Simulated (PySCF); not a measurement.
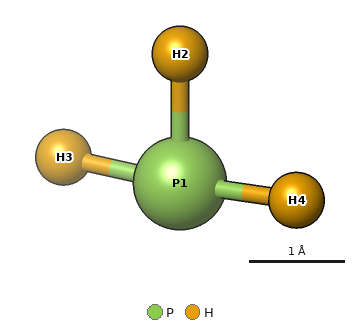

Fig. 1: The structure (ball-and-stick view, seen at a tilt; atoms are numbered from 1 in the order of the input).

# Single-point calculation, with input and output: PH3

System: PH3.
Method: RKS-based PBE0, P def2-TZVP, H def2-TZVP; non-relativistic Hamiltonian; density fitting (PySCF 2.14.0).

**The input**
```python
from pyscf import gto, scf, dft
mol = gto.M(atom='''
P      0.000000     0.000000     0.000000
H      0.000000     0.000000     1.430000
H      1.429100     0.000000     0.049900
H     -1.429100     0.000000     0.049900''',
    basis={'P': 'def2-TZVP', 'H': 'def2-TZVP'},
    charge=0, spin=0)
mf = dft.RKS(mol, xc='PBE0')
mf.grids.atom_grid = (50, 194)
aux = {'P': 'def2-universal-JKFIT', 'H': 'def2-universal-JKFIT'}
mf = mf.density_fit(auxbasis=aux)
mf.conv_tol = 1e-08
mf.diis_space = 10
mf.max_cycle = 60
mf.init_guess = 'minao'
mf.verbose = 4
mf.kernel()
```

The script is an equivalent of the set-up of the self-consistent field. The run itself was carried out by a driver, which started from the orbitals of the step before it where there was one and computed the further properties.

Hardware: 2 threads of Arm Neoverse V1, 24 GiB of memory available, shared host.

Command:
```bash
OMP_NUM_THREADS=2 python axn.py task.json out
```

**Log**
```
init E= -342.816721509849
  HOMO = -0.223402185699076  LUMO = -0.138677098735421  gap/eV = 2.30549
cycle= 1 E= -342.890558196306  delta_E= -0.0738  |g|= 0.166  |ddm|= 1.27
  HOMO = -0.192688463913258  LUMO = -0.108255879734145  gap/eV = 2.29753
cycle= 2 E= -342.89696741236  delta_E= -0.00641  |g|= 0.105  |ddm|= 0.318
  HOMO = -0.219878231874953  LUMO = -0.117181618706544  gap/eV = 2.79452
cycle= 3 E= -342.900469539127  delta_E= -0.0035  |g|= 0.0239  |ddm|= 0.13
  HOMO = -0.216738120222702  LUMO = -0.113511975080979  gap/eV = 2.80893
cycle= 4 E= -342.900548046425  delta_E= -7.85e-05  |g|= 0.00409  |ddm|= 0.0188
  HOMO = -0.217046754950834  LUMO = -0.113590337518108  gap/eV = 2.81519
cycle= 5 E= -342.900552876487  delta_E= -4.83e-06  |g|= 0.00142  |ddm|= 0.00419
  HOMO = -0.21696343487535  LUMO = -0.113459126593295  gap/eV = 2.81650
cycle= 6 E= -342.900553834145  delta_E= -9.58e-07  |g|= 0.000258  |ddm|= 0.00171
  HOMO = -0.216995083790149  LUMO = -0.113487693381284  gap/eV = 2.81658
cycle= 7 E= -342.900553858011  delta_E= -2.39e-08  |g|= 3.31e-05  |ddm|= 0.00025
  HOMO = -0.216995632297923  LUMO = -0.113487969944607  gap/eV = 2.81659
cycle= 8 E= -342.900553858493  delta_E= -4.82e-10  |g|= 1.86e-06  |ddm|= 4.31e-05
  HOMO = -0.216995432777898  LUMO = -0.113487557594906  gap/eV = 2.81659
```

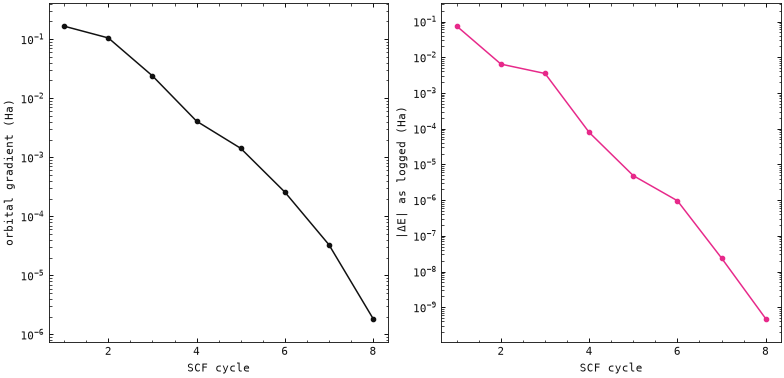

Fig. 2: Convergence of the self-consistent field: orbital gradient and size of the energy change against the SCF cycle. The residual falls at every step.

```
Extra cycle  E= -342.900553858495  delta_E= -1.48e-12  |g|= 6.73e-07  |ddm|= 2.58e-06
converged SCF energy = -342.900553858495
```

**Key numbers**

```csv
quantity,value
outcome,converged
SCF energy,−342.900554 hartree
wall time,1.2 s (CPU time 1.7 s)
peak memory,0.27 GiB
```
